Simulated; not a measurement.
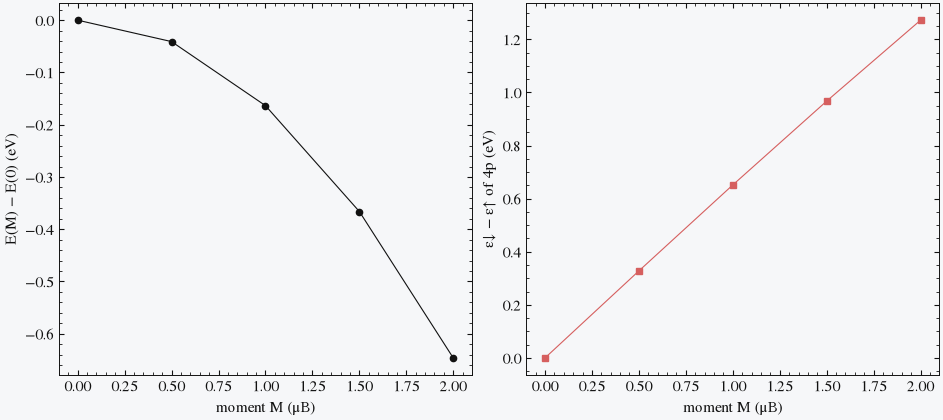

For Se in [Ar] 3d10 4s2 4p4, the spin moment of the 4p shell is fixed at a series of values. Level of theory: scalar-relativistic Kohn-Sham, BLYP, spin-polarised, spherical densities, finite nucleus. Computed with the in-house radial solver. The plot shows the energy and the exchange splitting.

Question: Describe both curves.

Answer: The energy falls with the moment, to −0.646 eV at M = 2 μB, the largest moment run, in line with Hund's first rule (at fractional spins the functional's fractional-spin error adds to the fall). A fit E = −I M²/4 gives an exchange integral I of about 0.65 eV, and the exchange splitting grows nearly in proportion to M, to 1.27 eV (0.64 eV per μB).

Cost: 5 timed runs behind this took 0.24 s of wall time each, on one thread (processor not recorded).
